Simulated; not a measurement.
# C4H10BClO2: relaxing the atoms and harmonic vibrations

The task, for C4H10BClO2: 3 runs in a chain (relaxing the atoms and harmonic vibrations).

Program: an electronic-structure code. Level of theory: DFT PBE+D3(BJ), Gaussian basis def2-SVP, and further levels as typed in the inputs. These are calculated values, not measurements.

### Step 1. The structure to begin with

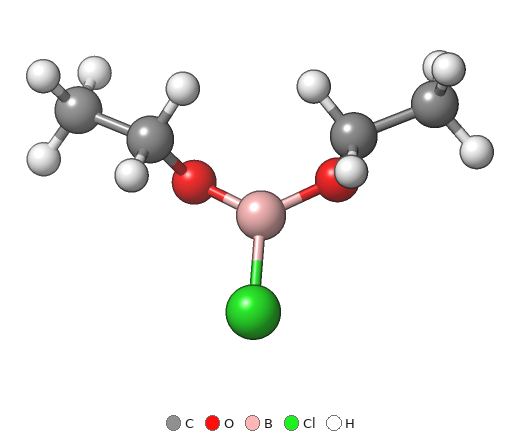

Start, viewed from a chosen angle; carbon grey, oxygen red, boron pink, chlorine green, hydrogen white.

Coordinates:

```xyz
18

C    -3.1757    0.5998   -0.0100
C    -1.8026    0.0240   -0.3220
O    -1.3249   -0.6626    0.8127
B    -0.0384   -1.3046    0.4869
Cl   -0.0288   -3.0360   -0.1514
O     1.2265   -0.6927    0.9331
C     1.8249   -0.0189   -0.1509
C     3.1758    0.5247    0.2897
H    -3.8818   -0.2186    0.2459
H    -3.5642    1.1469   -0.8949
H    -3.1074    1.3034    0.8468
H    -1.1322    0.8721   -0.5884
H    -1.9116   -0.6589   -1.1984
H     1.2028    0.8445   -0.4782
H     1.9999   -0.7052   -1.0139
H     3.6587    1.0615   -0.5541
H     3.0438    1.2307    1.1370
H     3.8352   -0.3098    0.6099
```

### Step 2. Relaxing the atoms: C4H10BClO2

The input, input.yaml:

```yaml
relax:
  f_tol: 0.01
  max_steps: 200
crystal:
  periodic: [false, false, false]
  atoms:
    - { symbol: C, position_ang: [-3.175707, 0.599757, -0.009957] }
    - { symbol: C, position_ang: [-1.802563, 0.024003, -0.322006] }
    - { symbol: O, position_ang: [-1.324883, -0.662574, 0.812722] }
    - { symbol: B, position_ang: [-0.038393, -1.304585, 0.486884] }
    - { symbol: Cl, position_ang: [-0.028752, -3.036044, -0.151366] }
    - { symbol: O, position_ang: [1.226498, -0.692738, 0.933089] }
    - { symbol: C, position_ang: [1.824934, -0.018883, -0.15087] }
    - { symbol: C, position_ang: [3.175801, 0.524672, 0.289693] }
    - { symbol: H, position_ang: [-3.881829, -0.218612, 0.24587] }
    - { symbol: H, position_ang: [-3.564222, 1.146877, -0.89488] }
    - { symbol: H, position_ang: [-3.107428, 1.303387, 0.846819] }
    - { symbol: H, position_ang: [-1.132181, 0.872078, -0.588377] }
    - { symbol: H, position_ang: [-1.911616, -0.658944, -1.198388] }
    - { symbol: H, position_ang: [1.202794, 0.84447, -0.478223] }
    - { symbol: H, position_ang: [1.999862, -0.705189, -1.013853] }
    - { symbol: H, position_ang: [3.658689, 1.061489, -0.554119] }
    - { symbol: H, position_ang: [3.043788, 1.230671, 1.137018] }
    - { symbol: H, position_ang: [3.835206, -0.309838, 0.609946] }
basis:
  gaussian: { orbitals: def2-SVP }
hamiltonian:
  xc: pbe
  dispersion: d3bj
```

Run with:

```console
> dft run input.yaml --threads 2 --pin off --max-ram 6144MiB --backend cpu --events-out ev --progress --plain --runs-dir out
```

Output, shortened:

```text
Warning: RAYON_NUM_THREADS=2 ignored (pool sized by the plan → 2); use --threads N
[...]
Functional definition: PBE
[...]
1847 factors; their error is unknown
[...]
mean field -21579.48299143 eV, -793.0313728360 hartree, gradient 1.4e-5 eV, S^2 0.000000; 0 other end points of the search recorded, 0 dependent functions left out
[...]
reference -21579.48303400 eV, -793.0313744006 hartree; 36, 36 occupied and 130, 130 virtual orbitals, 1847 factors
relax step   1: F+E_penalty+E_count = -21579.86654743 eV  Δ(F+E_penalty+E_count) = +0.000e0 eV  max|allowed force component| = 3.305e0 eV/Å  Δτ_max = 0.0000 Å  (30 SCF iters, accepted)
[...]
Atom 10 at    -3.474065     1.390452     0.726109 Å, force     0.000141     0.000224    -0.000230 eV/Å
Atom 11 at    -2.615888     0.472369    -1.476615 Å, force     0.001157     0.000092    -0.002806 eV/Å
Atom 12 at    -2.472884    -1.152492    -0.749756 Å, force     0.000252    -0.000487     0.000568 eV/Å
Atom 13 at     2.753281     0.404675    -1.223940 Å, force    -0.000950     0.000083    -0.002940 eV/Å
Atom 14 at     2.504169    -1.213681    -0.511382 Å, force    -0.000339    -0.000458     0.000523 eV/Å
Atom 15 at     4.481528    -0.051216     0.542688 Å, force     0.002922    -0.000761    -0.000527 eV/Å
Atom 16 at     3.422589     1.310377     1.048318 Å, force    -0.000139     0.000210    -0.000237 eV/Å
Atom 17 at     3.187697    -0.318259     1.761428 Å, force    -0.000253    -0.001098     0.002593 eV/Å
Dipole moment:     0.001338    -0.037353    -0.038432 e Å
```

Run time: 89 s. Hardware: 2 threads of Arm Neoverse V1, shared host; peak memory 0.23 GiB.

Relaxation path:

```
step  energy from step 1 (eV)  largest force component (eV/Å)
   1                   0.0000                          3.3049
   2                  -0.4023                          1.9646
   3                  -0.6011                          0.4649
   4                  -0.6754                          0.6935
   5                  -0.7580                          0.5877
   6                  -0.8588                          0.4295
   7                  -0.9588                          0.4323
   8                  -1.0849                          0.2341
   9                  -1.1801                          0.3227
  10                  -1.2563                          0.1820
  11                  -1.2903                          0.5590
  12                  -1.3571                          0.2469
  13                  -1.3833                          0.2082
  14                  -1.3878                          0.2321
  15                  -1.4022                          0.0606
  16                  -1.4035                          0.0857
  17                  -1.4039                          0.0641
  18                  -1.4041                          0.0144
  19                  -1.4041                          0.0080
```

Step 1 is the start.

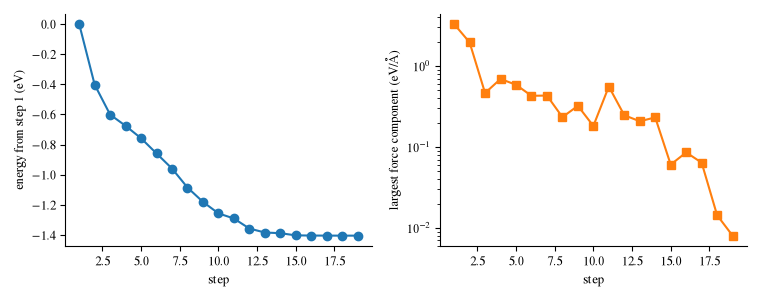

Energy and largest force along the relaxation.

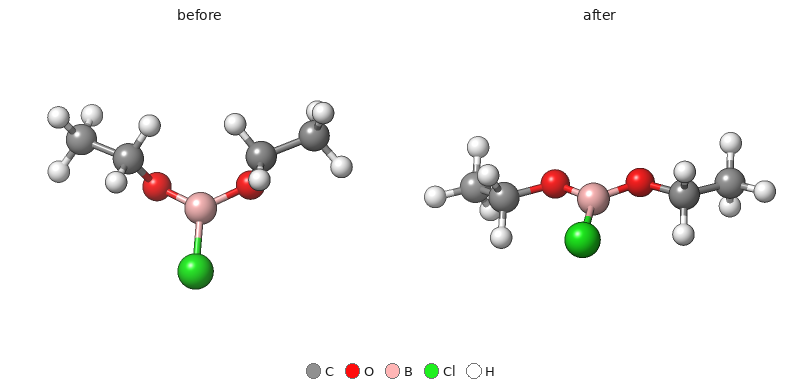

Before and after, at one scale.

Before: Bond lengths (14 of 17 bonds, heavy atoms first): C1–C2 1.521 Å, C2–O3 1.410 Å, O3–B4 1.474 Å, B4–Cl5 1.845 Å, B4–O6 1.474 Å, O6–C7 1.410 Å, C7–C8 1.521 Å, C1–H9 1.111 Å, C1–H10 1.111 Å, C1–H11 1.111 Å, C2–H12 1.113 Å, C2–H13 1.116 Å, C7–H14 1.113 Å, C7–H15 1.116 Å. Angles (14 of 29 angles, heavy atoms first): C1–C2–O3 109.0°, C2–O3–B4 109.3°, O3–B4–Cl5 119.3°, O3–B4–O6 120.1°, Cl5–B4–O6 119.3°, B4–O6–C7 109.3°, O6–C7–C8 109.0°, C1–C2–H12 107.7°, C1–C2–H13 107.7°, O3–C2–H12 111.1°, O3–C2–H13 111.5°, C2–C1–H9 110.0°, C2–C1–H10 109.8°, C2–C1–H11 110.0°.

After: Bond lengths (14 of 17 bonds, heavy atoms first): C1–C2 1.518 Å, C2–O3 1.427 Å, O3–B4 1.356 Å, B4–Cl5 1.804 Å, B4–O6 1.356 Å, O6–C7 1.427 Å, C7–C8 1.518 Å, C1–H9 1.108 Å, C1–H10 1.108 Å, C1–H11 1.108 Å, C2–H12 1.113 Å, C2–H13 1.112 Å, C7–H14 1.113 Å, C7–H15 1.112 Å. Angles (14 of 29 angles, heavy atoms first): C1–C2–O3 109.1°, C2–O3–B4 124.8°, O3–B4–Cl5 121.0°, O3–B4–O6 117.9°, Cl5–B4–O6 121.0°, B4–O6–C7 124.8°, O6–C7–C8 109.1°, C1–C2–H12 110.7°, C1–C2–H13 111.2°, O3–C2–H12 109.1°, O3–C2–H13 110.1°, C2–C1–H9 110.8°, C2–C1–H10 110.3°, C2–C1–H11 110.8°.

(Continued in part 2 of 3.)
